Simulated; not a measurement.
## Single-point calculation, with input and output: Os

Os (Pm-3m, 1 atom in the cell), computed with DFT, PBE, all-electron LAPW, no spin polarisation.

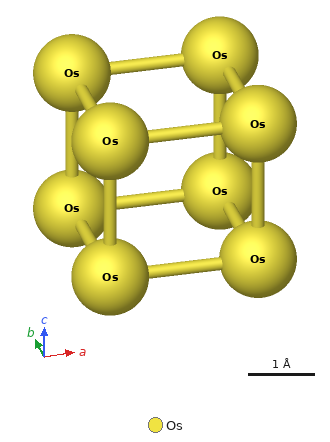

Figure 1. The structure as given in the input (ball-and-stick view of the cell of the calculation, seen at an oblique angle).

**Input**
```yaml
crystal:
  lattice:
    - [2.3343228866, 0.0, 0.0]
    - [0.0, 2.3343228866, 0.0]
    - [0.0, 0.0, 2.3343228866]
  atoms:
    - { symbol: Os, position: [0.0, 0.0, 0.0] }
kpoints:
  mp_grid: { grid: [17, 17, 17] }
scf:
  occupations: { method: tetrahedron }
  mixing: { preconditioner: none }
hamiltonian:
  xc: pbe
  pseudopotentials: { kind: all_electron, lapw: { basis_error: 0.001 } }
output:
  forces: true
  stress: true
  eigenvalues: true
  populations: true
```

Run on 1 thread of Arm Neoverse V2, 24 GiB of memory available, shared host.

Command:
```bash
dft run input.yaml --threads 1 --pin off --max-ram 2048MiB --backend cpu --events-out ev --progress --plain --runs-dir out
```

**The program's output**
```
Warning: output.forces, output.stress, relax.cell or npt_langevin: where a Kohn–Sham band that disperses or a degenerate level is filled in part under the method tetrahedron, the forces or the stress that this run publishes need not agree with its energy (scf.occupations.method in the input reference, under Limitations); prefer a smearing scheme for the forces or the stress
Os: projections on atomic orbitals take those of the free atom 1s2 2s2 2p6 3s2 3p6 3d10 4s2 4p6 4d10 4f14 5s2 5p6 5d6 6s2, of charge +0.00 (hamiltonian.pseudopotentials.projection_atoms)
LAPW: plane waves up to 10.498 Å⁻¹, error target 1.0e-3 eV per atom; small_component_spin mean_spin; Os in spheres of 1.167 Å, 46 of its electrons in bands, Dirac shells [] (how accurate: hamiltonian.pseudopotentials.lapw.basis_error, Limitations)
Engine: dft, aarch64-unknown-linux-gnu
Pseudopotentials: kind: all_electron
Pseudopotential: Os, LAPW, valence charge 46, lapw/all_electron/scalar/gaussian/Os, Koelling and Harmon's equation, gaussian nucleus
Functional definition: PBE
  parameter kappa = 0.804
  parameter beta = 0.06672455060314922
  exchange = pbe_x(kappa = kappa, mu = beta*pi^2/3)
  correlation = pbe_c(beta = beta)
davidson cushion auto → on  (no smearing: the cushion is to keep the highest requested band from converging to the state above it; pin scf.eigensolver.cushion to override)
Crystal: 1 atoms, lattice volume = 12.720 Å³
Basis set: ecut = 419.9202428257867 eV, 251 PW (Γ), exchange–correlation at level 2
Bands: 28, of which v1, the nominal top of the filled ones, is band 23 counted from 1 (22 counted from 0)
Symmetry: 48 space group operations
Space group: Pm-3m (ITA 221), of the structure as read, at distance tolerance 2.3e-5 Å
k-points: 165 of 4913
Non-local potential: Os, projectors of the file, none
Initial density: superposition of atomic densities (chi_scale 0.1, normalization cell)
Initial wavefunctions: plane waves of lowest kinetic energy (no species holds an atomic orbital)
Functional: x = pbe(κ = 0.804, μ = 0.2195149727645171), c = pbe(β = 0.06672455060314922)
iter 1 solved again at ethr=8.14e-5 eV; its pass at ethr=1.00e-1 eV (dr2=3.74e-2 eV) is discarded
SCF iter   1: F=—  HF=-469423.061461 eV  |F-HF|=—  |Δ(HF+E_count)|=         —  Δρ=2.71e-2  dr2=3.76e-2  ethr=8.14e-5  ⟨swp⟩=3.0  Hψ=29950  notcnv=0
SCF iter   2: F=—  HF=-469423.040010 eV  |F-HF|=—  |Δ(HF+E_count)|=   2.15e-2  Δρ=1.30e-2  dr2=1.08e-2  ethr=8.14e-5  ⟨swp⟩=2.0  Hψ=14190  notcnv=0
SCF iter   3: F=—  HF=-469423.038118 eV  |F-HF|=—  |Δ(HF+E_count)|=   1.89e-3  Δρ=4.85e-3  dr2=1.16e-3  ethr=2.35e-5  ⟨swp⟩=2.0  Hψ=14190  notcnv=0
iter 4 solved again at ethr=1.54e-8 eV; its pass at ethr=2.52e-6 eV (dr2=7.08e-6 eV) is discarded
SCF iter   4: F=—  HF=-469423.037604 eV  |F-HF|=—  |Δ(HF+E_count)|=   5.13e-4  Δρ=3.86e-4  dr2=7.05e-6  ethr=1.54e-8  ⟨swp⟩=2.1  Hψ=24444  notcnv=0
SCF iter   5: F=—  HF=-469423.037608 eV  |F-HF|=—  |Δ(HF+E_count)|=   3.56e-6  Δρ=7.60e-5  dr2=2.91e-7  ethr=1.53e-8  ⟨swp⟩=3.0  Hψ=14460  notcnv=0
SCF iter   6: F=-469423.037608 eV  HF=-469423.037608 eV  |F-HF|=1.63e-9  |Δ(HF+E_count)|=   3.40e-8  Δρ=4.44e-6  dr2=9.91e-10  ethr=6.32e-10  ⟨swp⟩=3.0  Hψ=15003  notcnv=0
SCF 1 converged in 6 iterations: F = -469423.037608 eV  dr2 = 9.91e-10
```

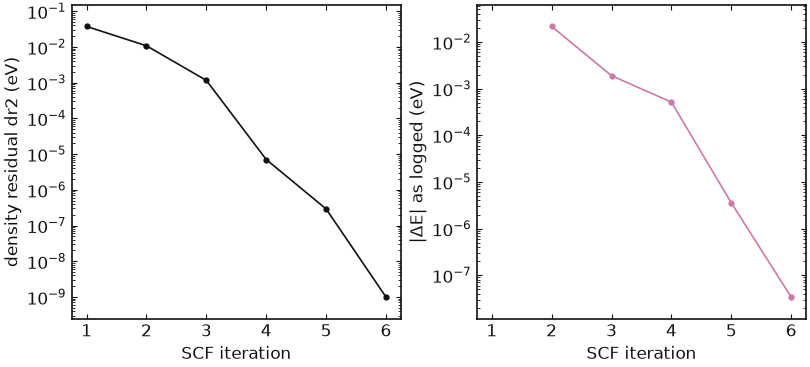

Figure 2. Convergence of the self-consistent field: density residual dr2 and size of the energy change against the SCF iteration. The residual falls at every step.

```
SCF converged after 6 iterations
Stability not checked: this state was not tested for a lower state beside it, because cold or Methfessel-Paxton smearing, or corrected tetrahedra, fill the levels in a way that the test cannot read (fill_not_monotonic; see scf.lower_state_search)
Free energy (F): -469423.037608 eV
Harris-Foulkes:  -469423.037608 eV  (|F-HF|=1.63e-9)
Internal energy: -469423.037566 eV  (E = F + TS)
E sigma→0 (E₀):  -469423.037608 eV
Entropy (-TS):   -0.000042 eV (-0.042 meV/atom)
Fermi energy:    36.812745 eV
--- Per-component energies (eV) ---
  E_band       = -4927.531228
  E_kinetic    = 529342.694196
  E_xc         = -9264.233576
  E_electrostatic = -989501.498187  (all electrons and nuclei)
  E_smearing   = -0.000042  (= −TS)
  E_closure    = 0.000000  (closes the sum)
  E_atoms      = -469414.911302  (free atoms, spherical and without spin; not in F)
  Σ components = -469423.037608   (vs F -469423.037608, Δ=0.00e0)
  Basis errors (estimates in eV, not in F): energy 3.3e-4 per atom: plane waves 3.0e-4 (1.7e-4 summed), levels above the bands 0.0e0, relativity 3.9e-8, radial functions 2.5e-5, core shells 9.2e-7; eigenvalues (radial functions only) 2.7e-6; not estimated: angular momenta, meshes, grids; target (lapw.basis_error) 1.0e-3; muffin-tin radii Os 1.167 Å
--- Forces (eV/Å), atoms counted from 1 ---
  atom   1  Os     0.00000000    -0.00000000     0.00000000
  max |Σ_I F_I| component: 1.71e-30 eV/Å
--- Stress (GPa, compression-positive) ---
      137.835224       0.000000       0.000000
        0.000000     137.835224       0.000000
        0.000000       0.000000     137.835224
  P = ⅓ Tr σ = 137.8352 GPa (1378.352 kbar)
--- Band table (eV; the first three rows and the last of 165) ---
  k-point 0: bands = ["-429.1343", "-429.1343", "-429.1343", "-230.6701", "-230.6701", "-230.6701", "-230.6626", "-230.6626", "-50.2197", "-10.2727", "-10.2727", "-10.2727", "-10.2620", "-10.2620", "-10.2620", "-10.2463", "-8.6488", "-8.6488", "-8.6488", "25.0065", "28.2346", "28.2346", "40.2249", "40.2249", "40.2249", "53.7946", "53.7946", "53.7946"]
  k-point 1: bands = ["-429.1343", "-429.1343", "-429.1343", "-230.6701", "-230.6701", "-230.6701", "-230.6626", "-230.6626", "-50.2125", "-10.2731", "-10.2721", "-10.2721", "-10.2627", "-10.2611", "-10.2611", "-10.2465", "-8.7366", "-8.6421", "-8.6421", "25.1594", "28.2715", "28.4183", "39.9711", "39.9711", "40.2428", "53.0206", "54.1167", "54.1167"]
  k-point 2: bands = ["-429.1343", "-429.1343", "-429.1343", "-230.6701", "-230.6701", "-230.6701", "-230.6626", "-230.6626", "-50.1919", "-10.2741", "-10.2708", "-10.2708", "-10.2648", "-10.2578", "-10.2578", "-10.2471", "-8.9843", "-8.6228", "-8.6228", "25.5720", "28.3788", "28.9839", "39.3016", "39.3016", "40.2943", "51.3473", "54.9763", "54.9763"]
  k-point 164: bands = ["-429.1343", "-429.1343", "-429.1343", "-230.6701", "-230.6701", "-230.6701", "-230.6624", "-230.6624", "-49.5934", "-10.5418", "-10.5408", "-10.5408", "-10.2703", "-10.2382", "-10.2382", "-10.2381", "-10.0695", "-10.0682", "-10.0682", "28.9316", "28.9983", "28.9983", "43.6897", "43.8389", "43.8389", "50.9328", "51.8818", "51.8818"]
--- Löwdin populations: 1 site ---
  site symbol       q [e]
     0     Os     75.8923
  spilling = 0.001417 (of n_electrons = 76.000000)
```

**File populations.tsv**
```
# site	symbol	l	j	q
# orbitals = lowdin
# n_electrons = 76.000000
# spilling = 0.001417
# projection_atom_Os: 1s2 2s2 2p6 3s2 3p6 3d10 4s2 4p6 4d10 4f14 5s2 5p6 5d6 6s2
0	Os	0_1S	-	1.999999
0	Os	0_2S	-	1.999974
0	Os	0_3S	-	1.999675
0	Os	0_4S	-	1.996737
0	Os	0_5S	-	1.954341
0	Os	0_6S	-	0.892068
0	Os	1_2P	-	6.000000
0	Os	1_3P	-	5.999997
0	Os	1_4P	-	5.999834
0	Os	1_5P	-	5.978929
0	Os	2_3D	-	10.000000
0	Os	2_4D	-	9.999926
0	Os	2_5D	-	7.071135
0	Os	3_4F	-	13.999682
```

**Summary**

```csv
quantity,value
outcome,converged
space group (tolerance 0.01 Å),Pm-3m (221)
electrons in bands (core shells apart),46
free energy,−469423.0376 eV
Fermi energy,36.813 eV
pressure,137.84 GPa
largest force (length of the vector),under 0.001 eV/Å
wall time,18 s
peak memory,0.44 GiB
```

**Remarks**

Settings chosen away from the usual ones: scf.mixing.preconditioner = "none", scf.occupations.width = null, scf.occupations.method = "tetrahedron". Warnings of the run: forces and stress from tetrahedron occupations may miss the slope of the energy. Spin–orbit coupling is left out, which matters for Os. The cell is under a pressure of 138 GPa at this level, so it is not at its equilibrium volume.
